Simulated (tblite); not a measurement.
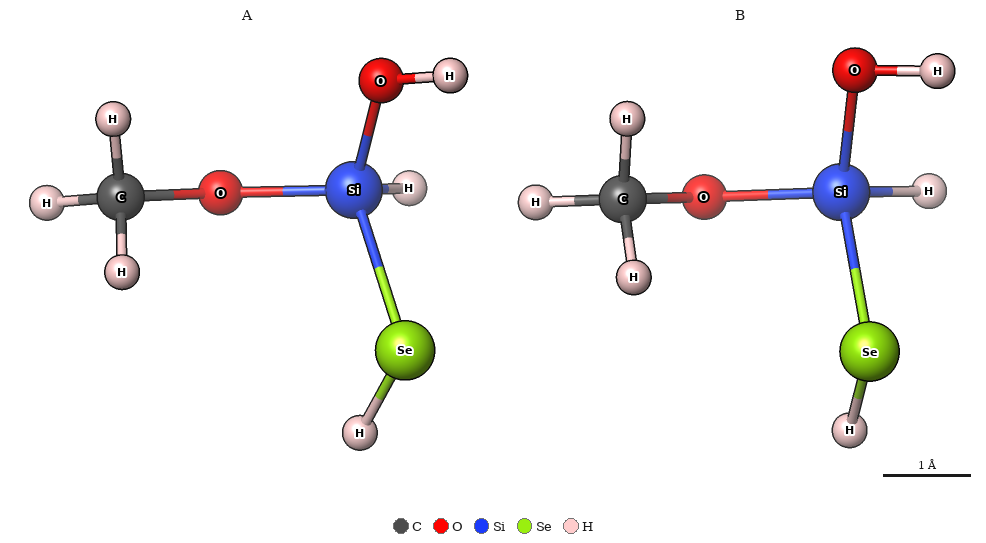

Two geometries of CH6O2SeSi, drawn at one scale. One is the start of a relaxation, the other its converged end. Style: ball-and-stick. Shown face on.

Method: tblite 0.8.0, GFN2-xTB geometry optimisation, dihedral held, gas phase. 

Question: Which one is relaxed?

Answer: Structure A is the relaxed one. The atom that moves furthest after the best rigid fit is an H atom (0.39 Å). Largest moves by element: H 0.39 Å, Se 0.34 Å, O 0.26 Å, C 0.11 Å, Si 0.07 Å. Near-neighbour distances that change, for instance: O–Si 1.721 → 1.604 Å, O–Si 1.731 → 1.617 Å, H–Se 1.533 → 1.429 Å, H–O 0.997 → 0.954 Å. Bond angles that change, for instance: C–O–Si 109.9° → 130.2°, Si–O–H 103.9° → 122.1°, O–Si–H 111.0° → 100.8°. Among other motions, groups turn about O–Si by about 25°. The energy falls by 16.4 kcal/mol in 48 geometry steps. Cost: 0.35 s on 1 thread of Arm Neoverse V1, with other jobs on the host.
